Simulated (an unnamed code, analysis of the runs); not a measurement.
# A defect in a wire: W wire along [111], 2 atoms a period, Zn in place of one W, part 4 of 4

Wanted: the relaxed defect and the transmission past it, beside the channels of the perfect wire.

unnamed code; DFT PBE, plane waves, PAW; relaxation of a wire's period (the session's first sound run).

So far. Step 3 (Bands of the perfect wire): At the computed energy nearest the Fermi level there are 6 channels a spin. Step 5 (The open system): The transmission at the computed energy nearest the Fermi level is 1.35 and 1.58 for spin up and down, with 6 spin-up and 4 spin-down channels open in the lead. The lead's Hamiltonian steps by 224.3 meV, which the program calls too much for a lead.

### Step 6. Conductance and thermopower from T(E) (continued)

The two levels move by half the bias each and T(E) is held rigid. Table of current from the zero-bias T(E) by bias:

| bias (V) | current from the zero-bias T(E) (μA) |
| --- | --- |
| 0.000 | 0 |
| 0.100 | 11.5 |
| 0.200 | 23.1 |
| 0.300 | 35.0 |
| 0.400 | 47.6 |
| 0.500 | 60.8 |
| 0.600 | 74.1 |
| 0.700 | 87.3 |
| 0.800 | 100 |
| 0.900 | 113 |
| 1.000 | 126 |
| 1.100 | 139 |
| 1.200 | 152 |
| 1.300 | 164 |
| 1.400 | 176 |
| 1.500 | 187 |
| 1.600 | 198 |
| 1.700 | 209 |
| 1.800 | 219 |
| 1.900 | 228 |
| 2.000 | 238 |

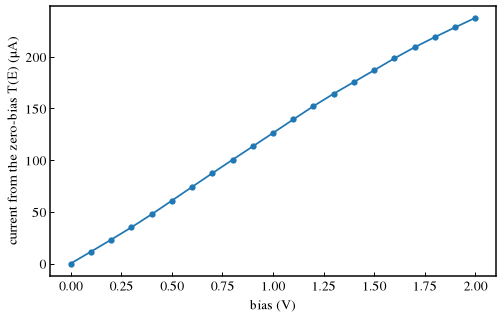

Current from the zero-bias T(E) against bias.

By hand, Mott's formula: S = −(π²k²T/3e) d ln T/dE, and π²k²T/3e = 7.33 μV/K × eV at 300 K. The computed T is 2.98 at -0.050 eV and 2.93 at +0.050 eV (both spins added), so d ln T/dE ≈ -0.159 per eV and S ≈ 1.17 μV/K, against 2.42 from the integrals.

The thermopower is 2.42 μV/K. The Lorenz ratio is 1.02, where the Wiedemann-Franz law gives 1. Moving the level by up to 0.1 eV either way gives -0.016 to 7.6 μV/K.

### Step 7. A repeat with changed settings

This step: DFT PBE, plane waves, PAW; channels and complex bands of a perfect wire; changed: output.transmission.temperature = 77.0, output.transmission.reduced_basis = false (unnamed code).

System of this step: W wire along [111], 2 atoms a period. The cell holds 2 atoms: 2 W. Cell: a = 9.042 Å, b = 8.094 Å, c = 2.558 Å, α = 90.0°, β = 90.0°, γ = 90.0°. Vacuum lies along a and b. The structure's axis is c.

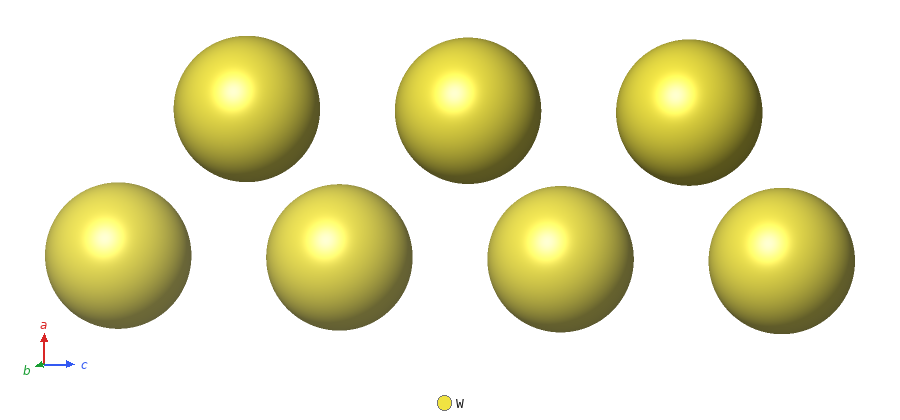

The cell of this step (tungsten yellow). 1×1×3 cells are drawn. Some periodic images of atoms are drawn too.

The atoms of the run on the perfect lead are kept and the input is varied, to see whether the result depends on it.

Input file input.yaml:

```yaml
crystal:
  lattice:
    - [9.042, 0.0, 0.0]
    - [0.0, 8.094, 0.0]
    - [0.0, 0.0, 2.5579195835]
  atoms:
    - { symbol: W, position: [0.403003987, 0.422960769, 0.003620954] }
    - { symbol: W, position: [0.596943867, 0.577057402, 0.663045713] }
kpoints:
  mp_grid: { grid: [1, 1, 32] }
scf:
  occupations: { method: fermi_dirac, width: 0.05 }
hamiltonian:
  xc: pbe
output:
  transmission:
    e_range: [-1.5, 1.5]
    de: 0.05
    kmesh: [1, 1]
    reduced_basis: false
    leads: [[0, 0]]
    temperature: 77.0
basis:
  ecutwfc: "340 eV"
```

Launch:

```
> dft run input.yaml --threads 8 --pin off --max-ram 16384MiB --backend cpu --events-out ev --progress --plain --runs-dir out
```

Numbers of over 12 decimals in the logs are rounded to 6 here.

Log:

```text
[...]
Crystal: 2 atoms, lattice volume = 187.204 Å³
Basis set: ecut = 340 eV, 2665 PW (Γ)
Bands: 18, of which v1, the nominal top of the filled ones, is band 14 counted from 1 (13 counted from 0)
Symmetry: 2 space group operations
[...]
k-points: 17 of 32
[...]
SCF iter   1: F=—  HF=-20761.861756 eV  |F-HF|=—  |Δ(HF+E_count)|=         —  Δρ=5.80e-3  dr2=7.24e-2  ethr=1.77e-3  ⟨swp⟩=5.6  Hψ=1486  notcnv=0
[...]
SCF iter   8: F=-20761.852600 eV  HF=-20761.852600 eV  |F-HF|=9.35e-9  |Δ(HF+E_count)|=   8.96e-8  Δρ=1.98e-6  dr2=9.71e-9  ethr=3.57e-10  ⟨swp⟩=4.5  Hψ=910  notcnv=0
SCF 1 converged in 8 iterations: F = -20761.852600 eV  dr2 = 9.71e-9
[...]
transmission: 5 of 5 steps passed
SCF converged after 8 iterations
Free energy (F): -20761.852600 eV
[...]
Internal energy: -20761.817199 eV  (E = F + TS)
E sigma→0 (E₀):  -20761.834899 eV
Entropy (-TS):   -0.035401 eV (-17.701 meV/atom)
Fermi energy:    0.488883 eV
[...]
--- Band table (eV; the first three rows and the last of 17) ---
  k-point 0: bands = [... 10 lower, -2.2373, -1.6574, -1.3005, -0.3445, 0.9236, 0.9822, 1.6007, 2.4505]
  k-point 1: bands = [... 10 lower, -2.2277, -1.6355, -1.2974, -0.3400, 0.9081, 0.9564, 1.5746, 2.4081]
  k-point 2: bands = [... 10 lower, -2.1997, -1.5719, -1.2896, -0.3290, 0.8545, 0.8844, 1.4983, 2.2764]
  k-point 16: bands = [... 10 lower, -2.6511, -2.2360, 0.7820, 0.9451, 1.4990, 1.7522, 2.6519, 2.8056]
--- Transmission ---
  basis      : 523 plane waves across, 5 finite elements along
  points     : 1, standing for a mesh of 1 x 1
[...]
crystal 0  : W2, at the sites [0, 0], period 2.5579 Å: whole cells are its period
[...]
channels       : 6.000000e0 a spin
[...]
```

It took 31 s on 8 threads of Arm Neoverse V2, shared host; peak memory 3.1 GiB; 3.8 min of CPU time.

This step gave:

| Item | Value |
| --- | --- |
| energy at zero smearing | -20761.8349 eV |

Open channels of the lead, one spin against energy, zero at the Fermi level:

| energy (eV) | open channels of the lead, one spin |
| --- | --- |
| -1.5000 | 3 |
| -1.2500 | 3 |
| -1.0000 | 3 |
| -0.7500 | 4 |
| -0.5000 | 4 |
| -0.2500 | 4 |
| 0.0000 | 6 |
| 0.2500 | 8 |
| 0.5000 | 4 |
| 0.7500 | 4 |
| 1.0000 | 4 |
| 1.2500 | 4 |
| 1.5000 | 3 |

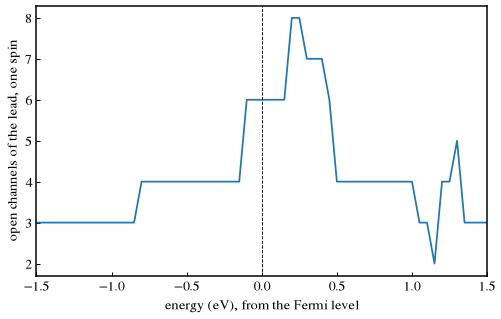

Open channels of the lead, one spin against energy.

It took 31 s against 8.7 s for the run it varies.

The channels at the energy nearest the Fermi level, one spin stays within 0.2 % plus 0.001 of the run it varies.

### Step 8. Results

| Quantity | Value |
| --- | --- |
| conductance, Zn in place of one W | 1.47 G₀ |
| thermopower, Zn in place of one W | 2.42 μV/K |

**Reading.** Summed over the computed window, 33 % of the lead's open channels pass the defect; the conductance at 300 K is 1.47 G₀. The energy step of 0.05 eV was too wide for the program's own thermal average, so the values at 300 K come from a linear interpolation of T(E) and are rough where T(E) is steep. Transport is coherent and elastic here: the atoms are frozen, so scattering by vibrations plays no part. Spin-orbit coupling is left out, which matters for the bands of heavy atoms. No search over magnetic orders was made; another may lie lower. In 1 run the program finds the step of the lead's Hamiltonian too large, so longer leads may change the transmission. A cutoff under the files' recommended one was taken to save time; its effect on T(E) was not tested here. A relaxation stopped at its step or time limit before it met its force limit, and the later steps went on from its last geometry, which is not a minimum.

[Logs are printed without paths, hosts, clocks, repeated set-up lines and the standing remarks that a program may print on its own settings, such as how far it seeks lower states.]

[Hosts, paths, dates, database ids (printed as entryN), source tags and the programs' standing remarks are cut or masked in the printed files.]
